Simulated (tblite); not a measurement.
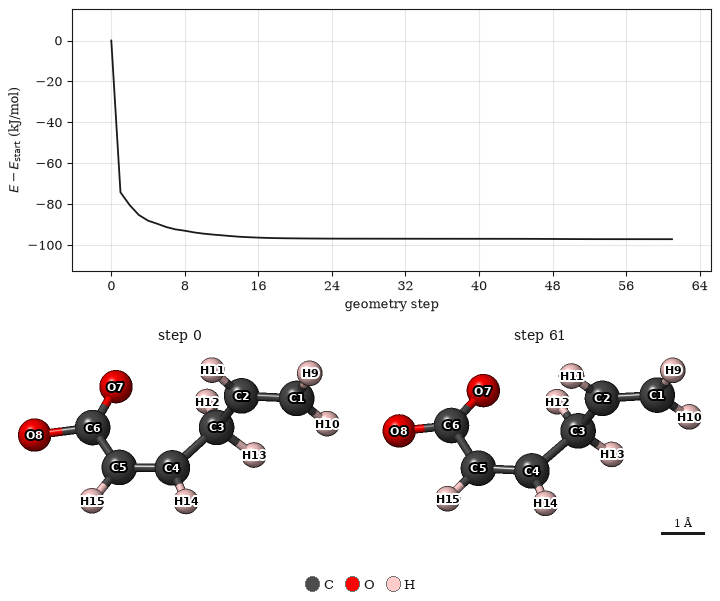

First and last geometry of a relaxation of C6H7O2 (charge −1), with the history of the run. Style: ball-and-stick. Shown at a tilt.

Theory: tblite, GFN2-xTB geometry optimisation, gas phase. 

What do the curves and the structures tell?

It converged. After 61 geometry steps the energy has fallen by 97.2 kJ/mol. H12 moves most after the best rigid fit: 0.29 Å. Largest moves by element: H 0.29 Å, O 0.21 Å, C 0.10 Å. Among the contacts that change: C6–O8 1.399 → 1.241 Å, C5–C6 1.438 → 1.547 Å, C3–H13 1.144 → 1.096 Å, C3–C4 1.476 → 1.505 Å. Among the angles between lasting bonds that change: C4–C3–H12 117.2° → 105.0°, O7–C6–O8 116.1° → 127.8°, C5–C6–O7 126.6° → 118.2°. Cost: 0.34 s on 1 thread of Arm Neoverse V1, with other jobs on the host.
